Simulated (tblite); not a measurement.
## Geometry relaxation, with input and output: C₆H₁₀BF₃

The run: geometry relaxation of C₆H₁₀BF₃. Method and program: GFN2-xTB geometry optimisation, gas phase (tblite 0.8.0).

It belongs to a series of runs on one base structure; here: constitutional isomer.

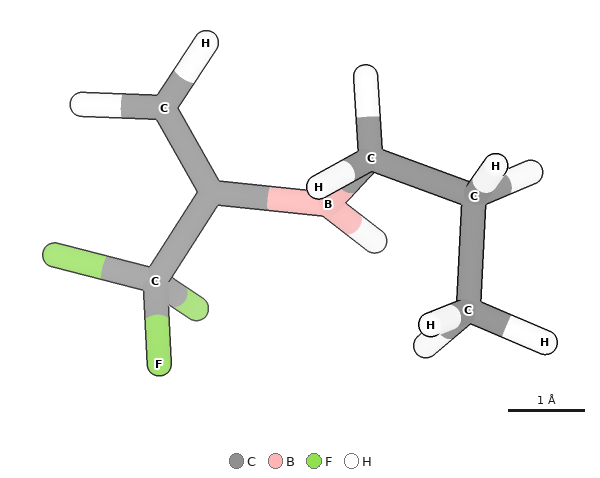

*The structure as given in the input (stick view, seen at a tilt).*

Input file:
```
{"job": {"kind": "relax", "xc": "GFN2-xTB", "basis": "xTB"}, "charge": 0, "multiplicity": 1}
C     -2.429900     0.927800     0.200700
C     -1.697300    -0.149700     0.036100
B     -0.274300    -0.104300    -0.617200
C      0.683600     1.067300    -0.154000
C      2.113300     0.831500    -0.534700
C      2.552200    -0.468500     0.096400
C     -2.199200    -1.448200     0.508600
F     -2.257400    -2.288000    -0.593700
F     -1.421900    -2.072000     1.449900
F     -3.525000    -1.335400     0.953800
H     -2.047700     1.882300    -0.152700
H     -3.414900     0.826600     0.674600
H     -0.047600    -0.878600    -1.446800
H      0.272100     1.996300    -0.532700
H      0.648800     1.053800     0.986000
H      2.726000     1.650600    -0.095300
H      2.253700     0.824200    -1.633900
H      1.823700    -1.286700    -0.025300
H      2.706400    -0.231600     1.194500
H      3.530300    -0.787000    -0.317400
```

The first line tells a small driver script what to run in tblite; the rest is the geometry in Å.

Machine: 1 CPU thread, shared host.

Launch command:
```bash
OMP_NUM_THREADS=1 python <driver script> task.json out
```

The program's output:
```
step      E/eV     max force
  0    -906.90653    1.937
  1    -907.15347    1.126
  2    -907.24204    0.849
  3    -907.29113    0.526
  4    -907.32306    0.383
  5    -907.33772    0.448
  6    -907.36228    0.302
  7    -907.37237    0.215
  8    -907.38011    0.159
  9    -907.38562    0.205
 10    -907.39193    0.164
 11    -907.39780    0.181
 12    -907.40315    0.171
 13    -907.40751    0.128
 14    -907.41133    0.123
 15    -907.41506    0.133
 16    -907.41884    0.157
 17    -907.42239    0.171
 18    -907.42559    0.128
 19    -907.42849    0.121
 20    -907.43114    0.129
 21    -907.43349    0.111
 22    -907.43535    0.086
 23    -907.43673    0.088
 24    -907.43784    0.069
 25    -907.43884    0.073
 26    -907.43982    0.074
 27    -907.44081    0.061
 28    -907.44176    0.062
 29    -907.44261    0.061
 30    -907.44334    0.060
 31    -907.44398    0.056
 32    -907.44452    0.051
 33    -907.44497    0.042
 34    -907.44533    0.041
 35    -907.44565    0.051
 36    -907.44596    0.049
 37    -907.44623    0.044
 38    -907.44646    0.033
 39    -907.44667    0.029
 40    -907.44687    0.036
 41    -907.44709    0.038
 42    -907.44733    0.036
 43    -907.44757    0.033
 44    -907.44780    0.034
 45    -907.44802    0.042
 46    -907.44822    0.038
 47    -907.44839    0.028
 48    -907.44852    0.026
 49    -907.44863    0.025
 50    -907.44871    0.021
 51    -907.44879    0.017
 52    -907.44888    0.023
 53    -907.44898    0.023
 54    -907.44908    0.022
 55    -907.44916    0.019
 56    -907.44923    0.018
 57    -907.44931    0.021
 58    -907.44940    0.019
 59    -907.44949    0.023
 60    -907.44960    0.028
 61    -907.44974    0.029
 62    -907.44995    0.031
 63    -907.45018    0.035
 64    -907.45039    0.029
 65    -907.45059    0.032
 66    -907.45084    0.041
 67    -907.45120    0.048
 68    -907.45165    0.042
 69    -907.45205    0.039
 70    -907.45239    0.045
 71    -907.45275    0.050
 72    -907.45318    0.046
 73    -907.45364    0.054
 74    -907.45352    0.110
 75    -907.45432    0.039
 76    -907.45466    0.040
 77    -907.45553    0.039
 78    -907.45591    0.033
 79    -907.45631    0.036
 80    -907.45655    0.034
 81    -907.45677    0.029
 82    -907.45698    0.031
 83    -907.45713    0.030
 84    -907.45723    0.024
 85    -907.45732    0.018
 86    -907.45743    0.021
 87    -907.45752    0.021
 88    -907.45759    0.035
 89    -907.45766    0.021
 90    -907.45779    0.015
 91    -907.45789    0.018
 92    -907.45801    0.022
 93    -907.45811    0.023
 94    -907.45823    0.022
 95    -907.45837    0.032
 96    -907.45856    0.039
 97    -907.45878    0.041
 98    -907.45901    0.037
 99    -907.45924    0.039
100    -907.45947    0.036
101    -907.45968    0.031
102    -907.45985    0.028
103    -907.45999    0.031
104    -907.46013    0.033
105    -907.46025    0.031
106    -907.46037    0.018
107    -907.46048    0.016
108    -907.46056    0.021
109    -907.46061    0.020
110    -907.46072    0.016
111    -907.46087    0.023
112    -907.46108    0.029
113    -907.46130    0.027
114    -907.46150    0.023
115    -907.46164    0.023
116    -907.46176    0.025
117    -907.46187    0.034
118    -907.46196    0.020
119    -907.46201    0.020
120    -907.46205    0.016
121    -907.46213    0.019
122    -907.46223    0.023
123    -907.46233    0.024
124    -907.46244    0.020
125    -907.46255    0.022
126    -907.46267    0.032
127    -907.46281    0.027
128    -907.46295    0.031
129    -907.46310    0.027
130    -907.46323    0.025
131    -907.46338    0.029
132    -907.46354    0.024
133    -907.46368    0.021
134    -907.46381    0.025
135    -907.46397    0.028
136    -907.46418    0.034
137    -907.46441    0.036
138    -907.46465    0.033
139    -907.46482    0.029
140    -907.46497    0.022
141    -907.46510    0.022
142    -907.46522    0.021
143    -907.46531    0.018
144    -907.46539    0.016
145    -907.46545    0.015
146    -907.46550    0.013
147    -907.46554    0.015
148    -907.46557    0.011
149    -907.46559    0.009
```

Trajectory as extended XYZ (Å, eV, eV/Å), 5 of the 150 frames kept, from step=0 to step=149:
```
20
Properties=species:S:1:pos:R:3:forces:R:3 step=0 energy=-906.90653
C    -2.4299    0.9278    0.2007   -0.9990   0.8220   0.3510
C    -1.6973   -0.1497    0.0361    1.4600   0.1070   0.1420
B    -0.2743   -0.1043   -0.6172   -0.3350   0.2060   0.0150
C     0.6836    1.0673   -0.1540   -0.9430  -1.0260   1.1040
C     2.1133    0.8315   -0.5347    0.7660   0.7160  -0.3870
C     2.5522   -0.4685    0.0964    1.1190  -0.1630   1.0070
C    -2.1992   -1.4482    0.5086   -1.1970  -1.0570  -0.5210
F    -2.2574   -2.2880   -0.5937   -0.0880   0.1860   1.2590
F    -1.4219   -2.0720    1.4499   -1.1410   0.5880  -0.8560
F    -3.5250   -1.3354    0.9538    1.7540  -0.8180  -0.0800
H    -2.0477    1.8823   -0.1527   -0.4880  -0.2630   0.2320
H    -3.4149    0.8266    0.6746    0.4530   0.5860  -0.3700
H    -0.0476   -0.8786   -1.4468    0.2100  -0.1420  -0.2090
H     0.2721    1.9963   -0.5327    0.1330   0.3190   0.2050
H     0.6488    1.0538    0.9860   -0.0950   0.5020  -1.2090
H     2.7260    1.6506   -0.0953   -0.0930  -0.3830  -0.5400
H     2.2537    0.8242   -1.6339   -0.1070   0.0020   0.5250
H     1.8237   -1.2867   -0.0253    0.3710   0.4980   0.1060
H     2.7064   -0.2316    1.1945   -0.2290  -0.7430  -1.0860
H     3.5303   -0.7870   -0.3174   -0.5510   0.0640   0.3120
20
Properties=species:S:1:pos:R:3:forces:R:3 step=37 energy=-907.44623
C    -2.5781    0.9655    0.2471    0.0160  -0.0010   0.0160
C    -1.7725   -0.0748    0.0521    0.0060   0.0010  -0.0290
B    -0.3469   -0.0567   -0.5931    0.0300   0.0320  -0.0060
C     0.6987    1.0183   -0.1285    0.0030   0.0100   0.0030
C     2.1574    0.7718   -0.5309   -0.0150   0.0040  -0.0090
C     2.7187   -0.4744    0.1432   -0.0010   0.0180  -0.0010
C    -2.2643   -1.4441    0.4412   -0.0170  -0.0200   0.0000
F    -2.3046   -2.2875   -0.6063   -0.0060  -0.0120   0.0010
F    -1.4544   -2.0206    1.3527    0.0100  -0.0110  -0.0070
F    -3.4940   -1.4645    0.9787   -0.0130   0.0040   0.0130
H    -2.2699    1.9581   -0.0304    0.0120   0.0060   0.0050
H    -3.5682    0.8659    0.6633   -0.0050   0.0040  -0.0080
H    -0.1113   -0.8356   -1.4345    0.0040   0.0100   0.0260
H     0.3737    1.9663   -0.5750   -0.0080   0.0010   0.0050
H     0.6535    1.1895    0.9509    0.0000  -0.0170  -0.0150
H     2.7658    1.6375   -0.2541   -0.0040  -0.0270  -0.0110
H     2.2211    0.6539   -1.6142   -0.0140   0.0000   0.0000
H     2.0966   -1.3364   -0.0876    0.0230   0.0050   0.0130
H     2.7423   -0.3495    1.2239   -0.0170  -0.0040  -0.0100
H     3.7312   -0.6721   -0.2016   -0.0040  -0.0020   0.0160
20
Properties=species:S:1:pos:R:3:forces:R:3 step=74 energy=-907.45352
C    -2.5020    0.9758    0.3162   -0.0130  -0.0160   0.0000
C    -1.7654   -0.1077    0.0804   -0.0070   0.0070  -0.0270
B    -0.3377   -0.1302   -0.5560    0.0180   0.0170  -0.0240
C     0.6866    0.9909   -0.1671   -0.0080   0.0300   0.0060
C     2.1449    0.7632   -0.5744    0.0030  -0.0120   0.0170
C     2.7588   -0.3973    0.1980    0.0210  -0.0090   0.0140
C    -2.3427   -1.4661    0.3825   -0.0080  -0.0450  -0.0170
F    -2.6000   -2.1638   -0.7436    0.0210   0.0450   0.0890
F    -1.4839   -2.2207    1.1006   -0.0990   0.0290  -0.0370
F    -3.4934   -1.4472    1.0760    0.0640   0.0110  -0.0140
H    -2.1231    1.9553    0.0794    0.0110  -0.0170   0.0280
H    -3.5001    0.9354    0.7229   -0.0150  -0.0440  -0.0020
H    -0.0853   -0.9654   -1.3334    0.0010  -0.0220  -0.0020
H     0.3359    1.9076   -0.6552   -0.0250   0.0200  -0.0100
H     0.6489    1.2133    0.9028    0.0080   0.0070   0.0050
H     2.7247    1.6686   -0.3731   -0.0050  -0.0240  -0.0440
H     2.1923    0.5588   -1.6460    0.0420   0.0140   0.0280
H     2.2390   -1.3260   -0.0261   -0.0160   0.0290   0.0110
H     2.6880   -0.2157    1.2684   -0.0060  -0.0140   0.0100
H     3.8091   -0.5181   -0.0554    0.0110  -0.0060  -0.0310
20
Properties=species:S:1:pos:R:3:forces:R:3 step=112 energy=-907.46108
C    -2.4604    0.9499    0.3995    0.0080   0.0010   0.0130
C    -1.7465   -0.1383    0.1155    0.0080   0.0140  -0.0010
B    -0.3150   -0.1595   -0.5123    0.0030   0.0070  -0.0160
C     0.6894    1.0105   -0.2135   -0.0060  -0.0090   0.0090
C     2.1502    0.7579   -0.6020    0.0010  -0.0100  -0.0020
C     2.7700   -0.3440    0.2485   -0.0050  -0.0100  -0.0040
C    -2.3928   -1.4845    0.3204   -0.0050   0.0070   0.0040
F    -2.7505   -2.0474   -0.8499    0.0110  -0.0230  -0.0040
F    -1.5653   -2.3600    0.9212   -0.0040   0.0050  -0.0160
F    -3.5057   -1.4564    1.0724   -0.0100   0.0110   0.0040
H    -2.0442    1.9303    0.2461   -0.0090   0.0010   0.0030
H    -3.4712    0.9068    0.7745    0.0040  -0.0050   0.0080
H    -0.0462   -1.0406   -1.2336    0.0080   0.0100   0.0030
H     0.3308    1.8799   -0.7785   -0.0020  -0.0160   0.0140
H     0.6529    1.3178    0.8355   -0.0050   0.0070  -0.0150
H     2.7326    1.6747   -0.4777   -0.0170   0.0030   0.0050
H     2.1992    0.4745   -1.6547    0.0120  -0.0080  -0.0030
H     2.2148   -1.2713    0.1274    0.0030   0.0070   0.0000
H     2.7494   -0.0734    1.3027    0.0120   0.0110  -0.0240
H     3.8033   -0.5162   -0.0446   -0.0080  -0.0030   0.0230
20
Properties=species:S:1:pos:R:3:forces:R:3 step=149 energy=-907.46559
C    -2.3825    0.9214    0.5669    0.0030  -0.0050   0.0030
C    -1.7338   -0.1591    0.1338   -0.0030   0.0000   0.0020
B    -0.3254   -0.1759   -0.5452    0.0000   0.0020   0.0000
C     0.6819    1.0020   -0.2987   -0.0040   0.0020  -0.0030
C     2.1468    0.7164   -0.6484   -0.0050   0.0010   0.0030
C     2.7646   -0.2697    0.3348   -0.0010  -0.0010   0.0030
C    -2.4323   -1.4917    0.2311   -0.0060   0.0010  -0.0010
F    -2.7725   -1.9679   -0.9820    0.0040  -0.0020  -0.0010
F    -1.6522   -2.4319    0.7965    0.0040   0.0030  -0.0010
F    -3.5664   -1.4730    0.9518   -0.0040   0.0000   0.0020
H    -1.9293    1.8951    0.5019    0.0040   0.0000  -0.0020
H    -3.3772    0.8791    0.9830   -0.0020  -0.0010   0.0050
H    -0.0724   -1.0555   -1.2735    0.0050  -0.0020   0.0040
H     0.3337    1.8248   -0.9356    0.0020   0.0020  -0.0070
H     0.6339    1.3886    0.7223    0.0030   0.0050  -0.0050
H     2.7207    1.6463   -0.6308    0.0030   0.0020   0.0040
H     2.2064    0.3082   -1.6585    0.0010  -0.0010  -0.0010
H     2.1938   -1.1956    0.3490    0.0030   0.0040  -0.0080
H     2.7655    0.1453    1.3409   -0.0060  -0.0070  -0.0010
H     3.7916   -0.4963    0.0578   -0.0020  -0.0030   0.0030
```

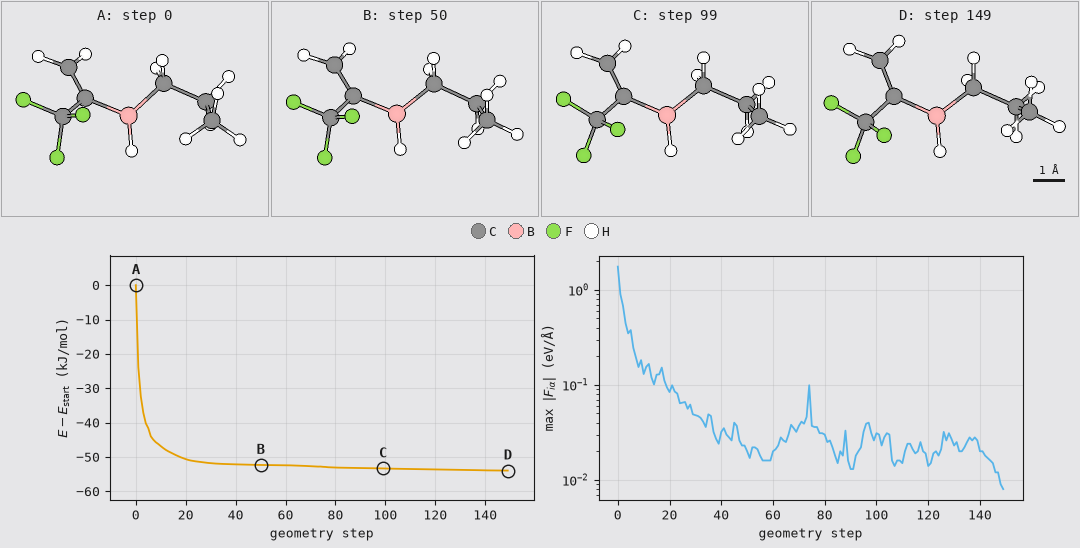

*Frames of the relaxation (ball-and-stick view, seen at a tilt) above the curves, on which the letters mark them (steps are counted from 0).*

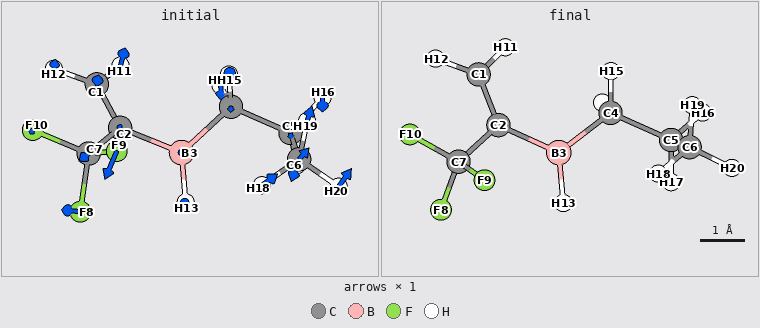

*Before (left) and after (right) the relaxation, at one scale (ball-and-stick view, seen at a tilt). The blue arrows give the displacements, at true length.*

After 149 geometry steps the energy has fallen by 53.9 kJ/mol. Largest force component: 1.8 eV/Å at the start, 0.008 eV/Å at the end. The largest move after the best rigid fit is that of F9, 0.78 Å. By element the largest moves are F 0.78 Å, H 0.67 Å, C 0.38 Å, B 0.11 Å. Among the contacts that change: C7–F10 1.403 → 1.344 Å, C4–H15 1.141 → 1.093 Å, C6–H19 1.134 → 1.088 Å, C7–F8 1.387 → 1.347 Å. Among the angles that change: B3–C4–H15 105.4° → 112.6°, C5–C4–H14 114.1° → 108.1°, H11–C1–H12 122.5° → 116.6°. (Atoms are counted from 1 in the order of the input.)

Results in brief:

```json
{"quantity": "outcome", "value": "converged"}
{"quantity": "total energy", "value": "−907.4656 eV"}
{"quantity": "wall time", "value": "1.9 s"}
{"quantity": "peak memory", "value": "0.18 GiB"}
```

Hardware used: one thread of Arm Neoverse N1. The machine was shared with other jobs.
